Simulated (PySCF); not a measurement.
# CH₆B₂O₂: geometry, NMR shifts, spin-spin couplings, electronic excitations and core binding energies

What NMR shifts, spin-spin couplings, electronic excitations and core binding energies should CH₆B₂O₂ (`BOBOC`) show?

Programs: PySCF 2.14.0, with density-fitted response routines of our own. Each step states its level of theory. These are calculated values for one molecule in the gas phase, unless marked as measured. Atoms are numbered from 0 throughout.

### 1 The molecule as given

11 atoms, charge 0, multiplicity 1; geometry from: GFN2-xTB.

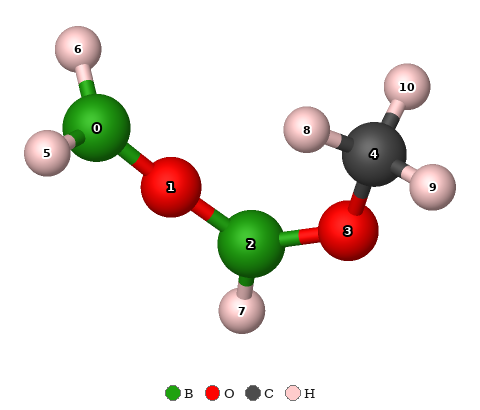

The starting geometry (boron green, oxygen red, carbon dark grey, hydrogen pink), atoms numbered.

### 2 Geometry optimisation at PBE0-D3(BJ)/def2-SVP

What the job is given:

```
{"job": {"xc": "PBE0", "basis": "def2-SVP", "d3": "d3bj", "grid": 1, "kind": "geom"}, "charge": 0, "multiplicity": 1}
B      2.009839    -0.372042     0.212375
O      1.055862     0.310759    -0.346896
B      0.024347     0.953767    -0.864132
O     -1.259244     0.686917    -0.537830
C     -1.637949    -0.313931     0.380845
H      2.486668     0.010896     1.224915
H      2.397189    -1.365358    -0.298730
H      0.181840     1.815259    -1.647249
H     -0.829724    -0.557326     1.075789
H     -2.502050     0.053179     0.937741
H     -1.921354    -1.219449    -0.162791
```

Output:

```text
step   0  E = -241.50593860  max force = 0.023657
step   1  E = -241.50950011  max force = 0.005414
step   2  E = -241.50952243  max force = 0.003559
step   3  E = -241.50957177  max force = 0.001626
step   4  E = -241.50960254  max force = 0.000692
step   5  E = -241.50963531  max force = 0.001070
step   6  E = -241.50968009  max force = 0.001420
step   7  E = -241.50969686  max force = 0.000622
step   8  E = -241.50970235  max force = 0.000258
optimisation converged
```

Run time: 20 s. Hardware: 1 thread, shared host.

Step by step:

| step | energy from step 0 (eV) | largest force component (eV/Å) |
| --- | --- | --- |
| 0 | 0.0000 | 1.2165 |
| 1 | -0.0969 | 0.2784 |
| 2 | -0.0975 | 0.1830 |
| 3 | -0.0989 | 0.0836 |
| 4 | -0.0997 | 0.0356 |
| 5 | -0.1006 | 0.0550 |
| 6 | -0.1018 | 0.0730 |
| 7 | -0.1023 | 0.0320 |
| 8 | -0.1024 | 0.0133 |

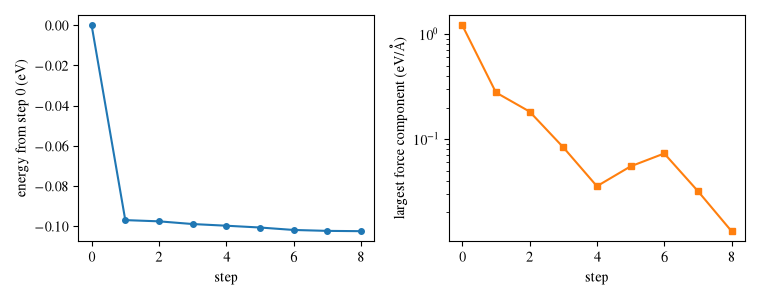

Energy and largest force along the relaxation.

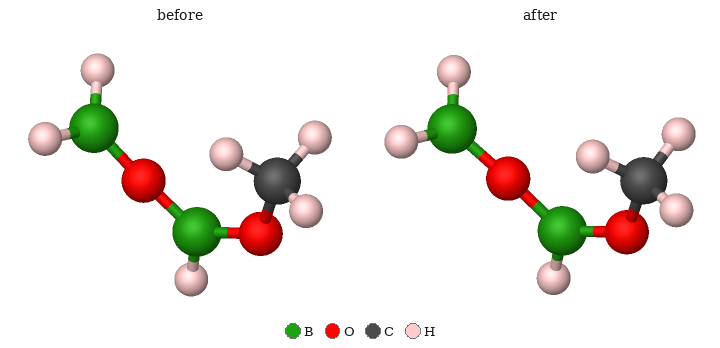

Before and after, at one scale.

Close pairs (by a distance rule), those that changed most:

| bond | before (Å) | after (Å) | change (Å) |
| --- | --- | --- | --- |
| B0–O1 | 1.300 | 1.333 | +0.033 |
| O1–B2 | 1.321 | 1.352 | +0.031 |
| B2–H7 | 1.175 | 1.205 | +0.030 |
| B0–H6 | 1.182 | 1.212 | +0.030 |
| B0–H5 | 1.183 | 1.212 | +0.029 |
| C4–H10 | 1.094 | 1.102 | +0.009 |
| C4–H8 | 1.093 | 1.102 | +0.008 |
| C4–H9 | 1.092 | 1.100 | +0.008 |

The end geometry stands in the next job.

| at the end point | value |
| --- | --- |
| point group (found at 0.08 Å tolerance) | C1 |
| rotational constants (GHz, main isotopes) | 11.964, 3.250, 2.660 |
| dipole moment (D) | 1.46 |

### 3 Nuclear shieldings: PBE0/pcSseg-1

What the job is given:

```
{"job": {"kind": "nmr", "xc": "PBE0", "basis": "pcSseg-1"}, "charge": 0, "multiplicity": 1}
B      1.770799    -0.629745     0.334808
O      0.688001    -0.025500    -0.154358
B     -0.338716     0.633692    -0.736302
O     -1.622914     0.353574    -0.437130
C     -2.016950    -0.628785     0.486352
H      2.273246    -0.201016     1.351340
H      2.213207    -1.599950    -0.241790
H     -0.117151     1.501463    -1.542970
H     -1.243043    -0.826484     1.245044
H     -2.929722    -0.284778     0.993903
H     -2.246345    -1.572732    -0.034173
```

Method: GIAO PBE0/pcSseg-1 NMR shielding, non-relativistic, gas phase.

Output:

```text
coarse grid: 9152 points
cycle   1  E = -241.5114805244  dE =  4.881e-01  |g| = 7.472e-01  |ddm| = 2.644e+00
cycle   2  E = -241.3689797434  dE =  1.425e-01  |g| = 1.160e+00  |ddm| = 1.206e+00
cycle   3  E = -241.6091451918  dE = -2.402e-01  |g| = 6.282e-02  |ddm| = 8.124e-01
cycle   4  E = -241.6097229073  dE = -5.777e-04  |g| = 3.672e-02  |ddm| = 5.461e-02
cycle   5  E = -241.6099417001  dE = -2.188e-04  |g| = 1.187e-02  |ddm| = 2.437e-02
cycle   6  E = -241.6099658104  dE = -2.411e-05  |g| = 1.907e-03  |ddm| = 7.257e-03
cycle   7  E = -241.6099666451  dE = -8.347e-07  |g| = 2.943e-04  |ddm| = 1.527e-03
final grid: 88272 points
cycle   8  E = -241.6579023245  dE = -2.658e-05  |g| = 9.862e-03  |ddm| = 1.591e-02
cycle   9  E = -241.6578857549  dE =  1.657e-05  |g| = 1.411e-02  |ddm| = 1.147e-02
cycle  10  E = -241.6579197632  dE = -3.401e-05  |g| = 9.492e-04  |ddm| = 7.395e-03
cycle  11  E = -241.6579199755  dE = -2.123e-07  |g| = 1.677e-04  |ddm| = 8.794e-04
cycle  12  E = -241.6579199811  dE = -5.571e-09  |g| = 5.717e-05  |ddm| = 1.340e-04
cycle  13  E = -241.6579199815  dE = -4.829e-10  |g| = 3.057e-05  |ddm| = 4.515e-05
converged SCF energy = -241.6579199815

GIAO shielding tensors (ppm)
atom      isotropic    diamagn.    paramagn.     s11        s22        s33       span
  0 B       56.710     195.529    -138.820      6.953     56.665    106.511     99.559
  1 O       53.883     392.922    -339.039    -76.478     42.681    195.445    271.924
  2 B       79.922     198.755    -118.833     59.829     83.864     96.072     36.243
  3 O      223.138     392.627    -169.490     93.679    229.980    345.754    252.075
  4 C      134.123     245.367    -111.244    104.374    116.788    181.206     76.832
  5 H       25.832      29.691      -3.858     25.147     25.807     26.543      1.396
  6 H       25.833      29.534      -3.701     25.144     25.785     26.571      1.427
  7 H       26.866      29.511      -2.645     23.961     26.257     30.380      6.419
  8 H       27.378      30.597      -3.218     23.311     27.025     31.800      8.489
  9 H       27.639      27.560       0.079     23.738     25.882     33.297      9.559
 10 H       27.767      28.538      -0.771     24.040     25.446     33.816      9.776
```

It took 5.8 s on 1 thread, shared host.

The references, computed at this level on geometries of the same kind, shield at (ppm): ¹H TMS 31.27, ¹³C TMS 184.4, ¹⁷O H2O 334.6, ¹¹B BF3·OEt2 100.7. Their shielding less the atom's gives the shift. The references are single molecules in the gas phase, so shifts against H2O, NH3, PH3, H3PO4 or CFCl3 are not on the usual liquid scales and can be off by tens of ppm. Atoms listed in one row are averaged.

| atoms | environment | σ (ppm) | δ (ppm) | δ scaled to CDCl3 |
| --- | --- | --- | --- | --- |
| C4 | methyl carbon bonded to O | 134.1 | 50.3 | 48.3 |
| H5, H6 | hydrogen on a boron bonded to O | 25.83 | 5.43 | – |
| H7 | hydrogen on a boron bonded to 2 O | 26.87 | 4.40 | – |
| H8, H9, H10 | hydrogen on a methyl carbon bonded to O | 27.59 | 3.67 | 3.70 |
| B0 | boron bonded to O, 2 H | 56.7 | 44.0 | – |
| B2 | boron bonded to 2 O, H | 79.9 | 20.8 | – |
| O1 | oxygen bonded to 2 B | 53.9 | 280.7 | – |
| O3 | oxygen bonded to C, B | 223.1 | 111.4 | – |

The scaled column applies a straight-line fit of computed shieldings to shifts measured in CDCl3 (root-mean-square error 0.21 ppm for H, 2.0 ppm for C).

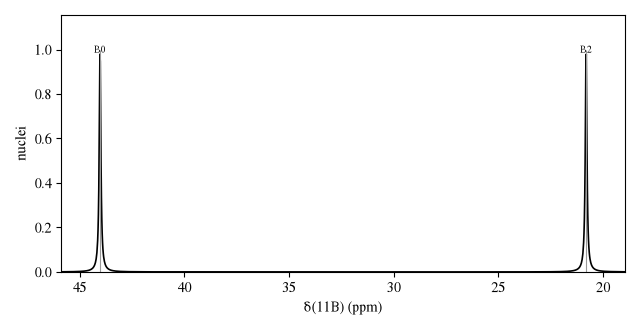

¹¹B lines at the computed shifts, without couplings. Lines are broadened to a width of 0.09 ppm (Lorentzian).

Charges from the same density, by scheme (e):

| atoms | Mulliken | IAO | Hirshfeld | ESP fit |
| --- | --- | --- | --- | --- |
| B0 | 0.27 | 0.17 | 0.19 | 0.29 |
| O1 | -0.41 | -0.37 | -0.18 | -0.20 |
| B2 | 0.47 | 0.38 | 0.23 | 0.42 |
| O3 | -0.49 | -0.38 | -0.17 | -0.37 |
| C4 | -0.05 | -0.20 | -0.03 | -0.07 |

ESP fit charges:

| atom | value (e) |
| --- | --- |
| B0 | 0.29 |
| O1 | -0.20 |
| B2 | 0.42 |
| O3 | -0.37 |
| C4 | -0.07 |
| H5 | -0.11 |
| H6 | -0.11 |
| H7 | -0.12 |
| H8 | 0.08 |
| H9 | 0.10 |
| H10 | 0.09 |

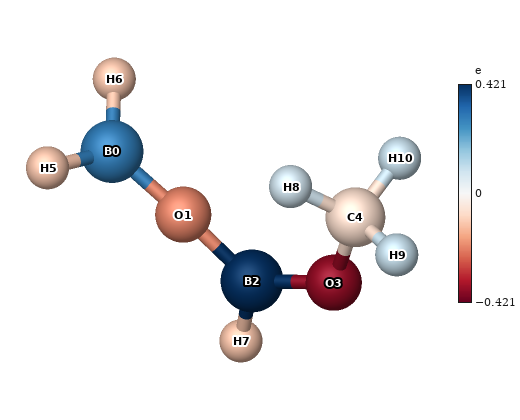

ESP fit charges, as colours on the atoms.

Mayer bond orders: B0–O1 1.21, O1–B2 1.03, B2–O3 1.23, O3–C4 0.88.

### 4 J couplings: B3LYP/pcJ-1

Same as in step 3 but for these lines:

```diff
@@ -1,2 +1,2 @@
-{"job": {"kind": "nmr", "xc": "PBE0", "basis": "pcSseg-1"}, "charge": 0, "multiplicity": 1}
+{"job": {"kind": "j", "xc": "B3LYP", "basis": "pcJ-1"}, "charge": 0, "multiplicity": 1}
 B      1.770799    -0.629745     0.334808
```

Level: B3LYP/pcJ-1 indirect spin-spin coupling, non-relativistic, gas phase.

Output:

```text
coarse grid: 9152 points
cycle   1  E = -241.8173441979  dE =  4.495e-01  |g| = 8.560e-01  |ddm| = 2.500e+00
cycle   2  E = -241.5673067598  dE =  2.500e-01  |g| = 1.454e+00  |ddm| = 1.475e+00
cycle   3  E = -241.9394574825  dE = -3.722e-01  |g| = 8.679e-02  |ddm| = 1.054e+00
cycle   4  E = -241.9405096623  dE = -1.052e-03  |g| = 5.438e-02  |ddm| = 7.680e-02
cycle   5  E = -241.9409843843  dE = -4.747e-04  |g| = 1.769e-02  |ddm| = 3.478e-02
cycle   6  E = -241.9410359034  dE = -5.152e-05  |g| = 3.298e-03  |ddm| = 1.072e-02
cycle   7  E = -241.9410382951  dE = -2.392e-06  |g| = 5.085e-04  |ddm| = 2.441e-03
final grid: 88272 points
cycle   8  E = -241.9957459213  dE = -1.356e-04  |g| = 4.710e-03  |ddm| = 1.345e-02
cycle   9  E = -241.9957443208  dE =  1.601e-06  |g| = 5.064e-03  |ddm| = 5.234e-03
cycle  10  E = -241.9957497832  dE = -5.462e-06  |g| = 6.278e-04  |ddm| = 3.011e-03
cycle  11  E = -241.9957498155  dE = -3.229e-08  |g| = 4.667e-04  |ddm| = 6.150e-04
cycle  12  E = -241.9957498542  dE = -3.871e-08  |g| = 2.583e-05  |ddm| = 2.920e-04
cycle  13  E = -241.9957498544  dE = -1.541e-10  |g| = 1.004e-05  |ddm| = 3.492e-05
converged SCF energy = -241.9957498544

Indirect spin-spin couplings (Hz)
  i      j    bonds     total        FC       PSO       DSO        SD
  0 B    1 O    1    -24.601   -30.814     6.637    -0.094    -0.331
  0 B    2 B    2      6.288     6.334     0.198    -0.334     0.091
  0 B    3 O    3      0.202     0.110    -0.008     0.072     0.028
  0 B    5 H    1    157.474   157.487    -1.111     0.634     0.465
  0 B    6 H    1    157.276   157.286    -1.111     0.634     0.466
  0 B    7 H    3      1.211     1.239     0.507    -0.563     0.027
  0 B    8 H    5      0.192     0.127    -0.125     0.133     0.057
  1 O    2 B    1    -28.583   -32.482     4.365    -0.160    -0.306
  1 O    4 C    3     -3.211    -3.362     0.157    -0.006         -
  1 O    5 H    2     -7.339    -8.268     0.801     0.128         -
  1 O    6 H    2     -6.904    -7.834     0.801     0.129         -
  1 O    7 H    2    -17.263   -17.722     0.356     0.102         -
  1 O    9 H    4      0.270     0.191    -0.101     0.180         -
  2 B    3 O    1     -4.997    -9.952     5.442    -0.145    -0.343
  2 B    4 C    2     -2.514    -2.349    -0.035    -0.118    -0.012
  2 B    5 H    3      0.993     0.989     0.472    -0.491     0.024
  2 B    6 H    3      0.794     0.792     0.452    -0.475     0.024
  2 B    7 H    1    192.181   191.747    -1.208     1.218     0.423
  2 B    8 H    3      3.956     4.228    -0.170    -0.069    -0.033
  2 B    9 H    3      6.138     6.135     0.738    -0.747     0.012
  2 B   10 H    3      0.802     0.919     0.349    -0.458    -0.008
  3 O    4 C    1     19.066    20.227    -1.059    -0.102         -
  3 O    5 H    4     -0.159    -0.199    -0.095     0.135         -
  3 O    7 H    2    -31.079   -31.537     0.371     0.087         -
  3 O    8 H    2     -1.287    -0.581    -0.876     0.170         -
  3 O    9 H    2    -10.392    -9.821    -0.692     0.120         -
  3 O   10 H    2     -4.621    -3.952    -0.813     0.144         -
  4 C    7 H    3      5.961     6.021     0.473    -0.533         -
  4 C    8 H    1    144.269   143.250     0.252     0.767         -
  4 C    9 H    1    152.955   152.013     0.255     0.686         -
  4 C   10 H    1    148.744   147.746     0.289     0.709         -
  5 H    6 H    2     22.973    23.002     1.945    -1.975         -
  5 H    7 H    4     -1.258    -1.136     0.932    -1.053         -
  5 H   10 H    6      0.156     0.247     0.658    -0.749         -
  6 H    7 H    4     -1.302    -1.181     0.897    -1.019         -
  7 H    8 H    4     -0.766    -0.603     1.498    -1.661         -
  7 H    9 H    4     -0.875    -0.770     1.561    -1.666         -
  7 H   10 H    4     -1.285    -1.160     1.454    -1.579         -
  8 H    9 H    2    -11.627   -11.612     2.454    -2.469         -
  8 H   10 H    2    -11.732   -11.743     2.386    -2.375         -
  9 H   10 H    2    -12.957   -12.941     2.555    -2.571         -
```

Wall time 13 s (1 thread, shared host).

Couplings of 1 Hz or more, nine at most for each number of bonds, with means over like pairs (isotopes 11B, 13C, 1H, 17O):

| pair | bonds | J (Hz) | Fermi contact (Hz) | dihedral (°) |
| --- | --- | --- | --- | --- |
| B2–H7 | 1 | 192.2 | 191.7 | – |
| B0–H5 | 1 | 157.4 | 157.4 | – |
| C4–H8 | 1 | 148.7 | 147.7 | – |
| O1–B2 | 1 | -28.6 | -32.5 | – |
| B0–O1 | 1 | -24.6 | -30.8 | – |
| O3–C4 | 1 | 19.1 | 20.2 | – |
| B2–O3 | 1 | -5.0 | -10.0 | – |
| O3–H7 | 2 | -31.1 | -31.5 | – |
| H5–H6 | 2 | 23.0 | 23.0 | – |
| O1–H7 | 2 | -17.3 | -17.7 | – |
| H8–H9 | 2 | -12.1 | -12.1 | – |
| O1–H5 | 2 | -7.1 | -8.1 | – |
| B0–B2 | 2 | 6.3 | 6.3 | – |
| O3–H8 | 2 | -5.4 | -4.8 | – |
| B2–C4 | 2 | -2.5 | -2.3 | – |
| C4–H7 | 3 | 6.0 | 6.0 | -180 |
| B2–H8 | 3 | 3.6 | 3.8 | – |
| O1–C4 | 3 | -3.2 | -3.4 | 0 |
| B0–H7 | 3 | 1.2 | 1.2 | – |
| H5–H7 | 4 | -1.3 | -1.2 | – |

The spin-dipole term was solved for some atoms only; pairs without it lack that part.

The response was solved for the nuclei of B, C, H alone, so couplings that need other nuclei can be missing.

Quadrupole couplings from the field gradients of the same density:

| atom | isotope | eQq/h (MHz) | η |
| --- | --- | --- | --- |
| O3 | 17O | -9.421 | 0.06 |
| O1 | 17O | -5.644 | 0.54 |
| B0 | 11B | 4.241 | 0.47 |
| B2 | 11B | 2.838 | 0.74 |

Joined with the shifts from before (PBE0/pcSseg-1, scaled to CDCl3 for protons on carbon, raw for the others), the couplings predict the line list below for 400 MHz. H–H couplings in it are scaled by factors fitted to measured ones, so they differ from the table. Couplings to quadrupolar nuclei are left out.

¹H NMR δ 5.43 (br, 2H), 4.40 (br, 1H), 3.70 (s, 3H).

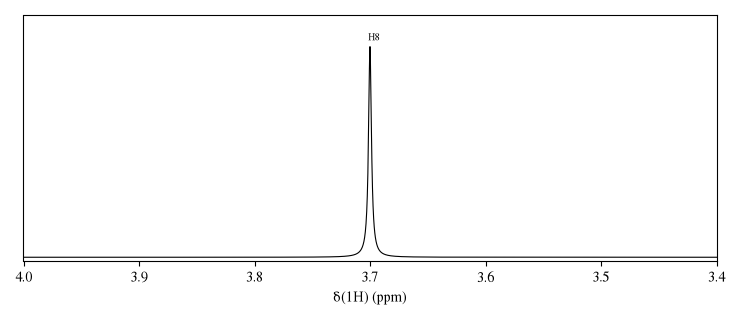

Simulated proton spectrum at 400 MHz, by exact diagonalisation of each spin system; lines 1.2 Hz wide, exchangeable protons uncoupled, protons on B, Al or Ga left out.

### 5 Ultraviolet spectrum: CAM-B3LYP/def2-SVPD

Same as in step 4 but for these lines:

```diff
@@ -1,2 +1,2 @@
-{"job": {"kind": "j", "xc": "B3LYP", "basis": "pcJ-1"}, "charge": 0, "multiplicity": 1}
+{"job": {"kind": "uv", "xc": "CAM-B3LYP", "basis": "def2-SVPD", "ip": true}, "charge": 0, "multiplicity": 1}
 B      1.770799    -0.629745     0.334808
```

With the program's defaults for keys left out, this is: TDDFT CAM-B3LYP/def2-SVPD, vertical, gas phase, core orbitals frozen in the response.

Output:

```text
coarse grid: 9152 points
cycle   1  E = -241.5322612624  dE =  5.411e-01  |g| = 7.683e-01  |ddm| = 4.427e+00
cycle   2  E = -241.4664172132  dE =  6.584e-02  |g| = 1.005e+00  |ddm| = 1.530e+00
cycle   3  E = -241.6450461349  dE = -1.786e-01  |g| = 3.904e-02  |ddm| = 7.699e-01
cycle   4  E = -241.6454009998  dE = -3.549e-04  |g| = 1.997e-02  |ddm| = 9.552e-02
cycle   5  E = -241.6454656321  dE = -6.463e-05  |g| = 1.004e-02  |ddm| = 3.291e-02
cycle   6  E = -241.6454834480  dE = -1.782e-05  |g| = 1.592e-03  |ddm| = 9.039e-03
cycle   7  E = -241.6454840276  dE = -5.796e-07  |g| = 3.926e-04  |ddm| = 2.988e-03
final grid: 88272 points
cycle   8  E = -241.7007047276  dE = -2.623e-05  |g| = 1.890e-03  |ddm| = 6.058e-02
cycle   9  E = -241.7007050392  dE = -3.116e-07  |g| = 1.658e-03  |ddm| = 6.862e-03
cycle  10  E = -241.7007056229  dE = -5.837e-07  |g| = 2.474e-04  |ddm| = 2.026e-03
cycle  11  E = -241.7007056286  dE = -5.664e-09  |g| = 1.880e-04  |ddm| = 4.142e-04
cycle  12  E = -241.7007056356  dE = -7.014e-09  |g| = 1.116e-05  |ddm| = 1.797e-04
cycle  13  E = -241.7007056356  dE = -3.752e-11  |g| = 8.288e-06  |ddm| = 3.111e-05
converged SCF energy = -241.7007056356

Static polarisability (au): isotropic 50.489, principal 42.313 49.092 60.062

Singlet excitations
state   eV       nm        f      main configurations
  1   5.7856    214.3   0.00002   H->L 0.86, H-2->L 0.10
  2   7.8907    157.1   0.00902   H->L+1 0.89
  3   8.0295    154.4   0.23296   H->L+2 0.82, H-1->L 0.08
  4   8.2900    149.6   0.00430   H-2->L 0.65, H-1->L 0.12, H->L 0.10
  5   8.4128    147.4   0.01474   H-1->L 0.49, H-3->L 0.23, H-2->L 0.11
  6   8.5104    145.7   0.02826   H-1->L+2 0.82
  7   8.5992    144.2   0.05213   H->L+3 0.57, H-2->L+1 0.31
  8   8.7003    142.5   0.10371   H-3->L 0.39, H-3->L+2 0.34, H-1->L 0.16
  9   8.7297    142.0   0.07501   H-3->L+2 0.52, H-3->L 0.24, H-1->L 0.09
 10   8.9176    139.0   0.00037   H-1->L+1 0.70, H-1->L+3 0.09

Triplet excitations (Tamm-Dancoff, eV): 5.2661 7.1221 7.2744 7.7282
Vertical ionisation energy (delta-SCF) = 10.7551 eV
```

It took 75 s on 1 thread, shared host.

Frontier orbitals and where they lie:

| orbital | eV | atoms |
| --- | --- | --- |
| HOMO−3 | -11.37 | O1 30 %, B2 21 %, H7 17 % |
| HOMO−2 | -10.94 | O3 36 %, C4 16 %, B0 10 % |
| HOMO−1 | -10.92 | O3 44 %, C4 16 %, B2 11 % |
| HOMO | -9.77 | O1 26 %, B0 21 %, O3 18 % |
| LUMO | 0.23 | B0 44 %, O1 24 %, H5 12 % |
| LUMO+1 | 0.97 | B2 35 %, B0 29 %, C4 11 % |
| LUMO+2 | 1.40 | O1 29 %, B2 28 %, O3 21 % |

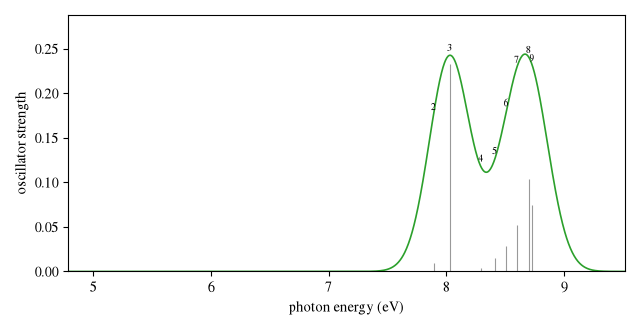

Absorption spectrum from the 10 singlet states computed; above the last one it falls off for lack of states. Lines are broadened to a width of 0.40 eV (Gaussian).

Ground-state properties from the same run:

| property | computed |
| --- | --- |
| dipole moment (D) | 1.34 |
| polarisability (Å³) | 7.48 |
| HOMO–LUMO gap (eV) | 10.00 |
| −ε(HOMO) (eV) | 9.77 |

### 6 Shielding tensors: PBE0/pcSseg-2

Same as in step 5 but for these lines:

```diff
@@ -1,2 +1,2 @@
-{"job": {"kind": "uv", "xc": "CAM-B3LYP", "basis": "def2-SVPD", "ip": true}, "charge": 0, "multiplicity": 1}
+{"job": {"kind": "nmr", "xc": "PBE0", "basis": "pcSseg-2", "pop": false}, "charge": 0, "multiplicity": 1}
 B      1.770799    -0.629745     0.334808
```

With the program's defaults for keys left out, this is: GIAO PBE0/pcSseg-2 NMR shielding, non-relativistic, gas phase.

Output:

```text
coarse grid: 9152 points
cycle   1  E = -241.6698411650  dE =  4.823e-01  |g| = 7.842e-01  |ddm| = 2.118e+00
cycle   2  E = -241.5037294269  dE =  1.661e-01  |g| = 1.232e+00  |ddm| = 9.823e-01
cycle   3  E = -241.7758018693  dE = -2.721e-01  |g| = 7.151e-02  |ddm| = 6.532e-01
cycle   4  E = -241.7766060260  dE = -8.042e-04  |g| = 3.619e-02  |ddm| = 5.688e-02
cycle   5  E = -241.7768083523  dE = -2.023e-04  |g| = 1.494e-02  |ddm| = 2.342e-02
cycle   6  E = -241.7768457075  dE = -3.736e-05  |g| = 2.344e-03  |ddm| = 7.498e-03
cycle   7  E = -241.7768468670  dE = -1.159e-06  |g| = 3.965e-04  |ddm| = 2.246e-03
final grid: 88272 points
cycle   8  E = -241.7775671464  dE = -9.614e-05  |g| = 8.218e-03  |ddm| = 5.127e-02
cycle   9  E = -241.7775574540  dE =  9.692e-06  |g| = 1.133e-02  |ddm| = 9.216e-03
cycle  10  E = -241.7775796059  dE = -2.215e-05  |g| = 9.831e-04  |ddm| = 5.036e-03
cycle  11  E = -241.7775798142  dE = -2.083e-07  |g| = 2.471e-04  |ddm| = 9.099e-04
cycle  12  E = -241.7775798261  dE = -1.199e-08  |g| = 6.665e-05  |ddm| = 2.290e-04
cycle  13  E = -241.7775798273  dE = -1.160e-09  |g| = 1.027e-05  |ddm| = 8.846e-05
cycle  14  E = -241.7775798273  dE = -1.398e-11  |g| = 6.271e-06  |ddm| = 8.794e-06
converged SCF energy = -241.7775798273

GIAO shielding tensors (ppm)
atom      isotropic    diamagn.    paramagn.     s11        s22        s33       span
  0 B       54.049     194.688    -140.639      3.625     54.619    103.902    100.277
  1 O       50.162     410.656    -360.493    -78.023     37.849    190.661    268.683
  2 B       78.240     196.031    -117.791     59.320     81.651     93.750     34.430
  3 O      224.006     387.696    -163.690     96.401    231.432    344.184    247.783
  4 C      132.825     240.786    -107.961    102.044    114.958    181.474     79.430
  5 H       25.743      29.567      -3.824     25.098     25.696     26.435      1.336
  6 H       25.743      29.272      -3.529     25.079     25.690     26.460      1.381
  7 H       26.798      28.503      -1.705     23.879     26.452     30.063      6.184
  8 H       27.414      31.453      -4.039     23.534     26.983     31.725      8.191
  9 H       27.760      27.912      -0.152     24.038     26.075     33.166      9.128
 10 H       27.920      28.910      -0.990     24.314     25.704     33.741      9.427
```

It took 19 s on 1 thread, shared host.

In short: δ C4 51.3, B0 45.0, B2 20.8, O1 278.0, H5 5.50, H7 4.45 ppm (means over like atoms).

[end of part 1 of 2]
